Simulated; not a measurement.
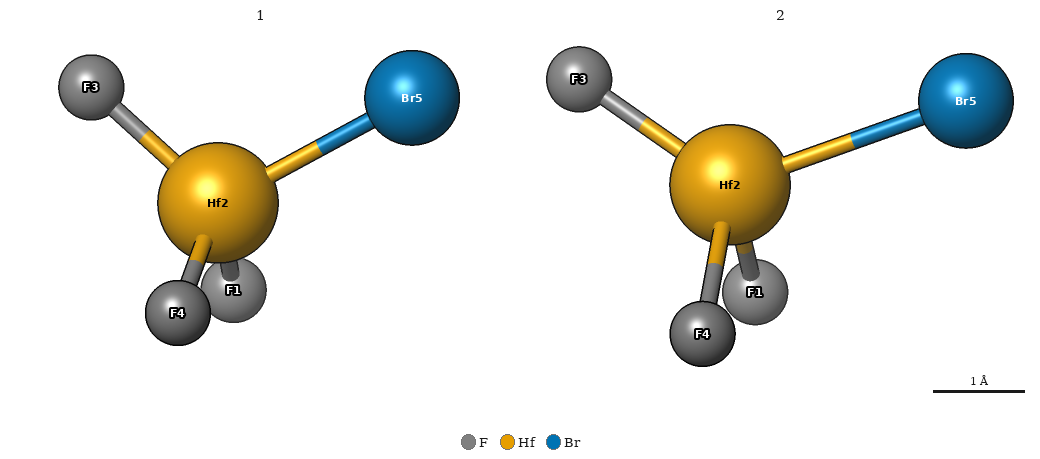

Two geometries of HfBrF3 (coarse preliminary run), drawn at one scale. One is the start of a relaxation, the other its converged end. Style: ball-and-stick. Shown from a free direction.

Level of theory: RKS PBE-D4/def2-SVP. Settings: force threshold 0.03 eV/Å; at most 200 steps.

Which one is relaxed?

Answer. Structure 1 is the relaxed one. The start comes from a force field. Over 5 geometry steps the energy falls by 270.0 kJ/mol. The largest force component goes from 3.1 to 0.0087 eV/Å. F3 moves most after the best rigid fit: 0.41 Å. By element the largest moves are F 0.41 Å, Br 0.38 Å, Hf 0.22 Å. Among the contacts that change: Hf2–F4 2.322 → 1.909 Å, Hf2–Br5 2.847 → 2.506 Å, F1–Hf2 2.081 → 1.909 Å, Hf2–F3 2.071 → 1.909 Å. Bond angles that change, for instance: F3–Hf2–Br5 126.4° → 109.9°, F1–Hf2–F4 99.7° → 109.0°, F4–Hf2–Br5 101.7° → 109.9°.

Timing: a run of the calculation behind this (5 atoms in its input) took 13 s of wall time on 4 threads of Arm Neoverse V1. Command: `dft run in.yaml --threads 4 --pin off --events-out ev --progress --plain --max-ram 10444MiB`. The host was shared with other jobs. The program was a development build.
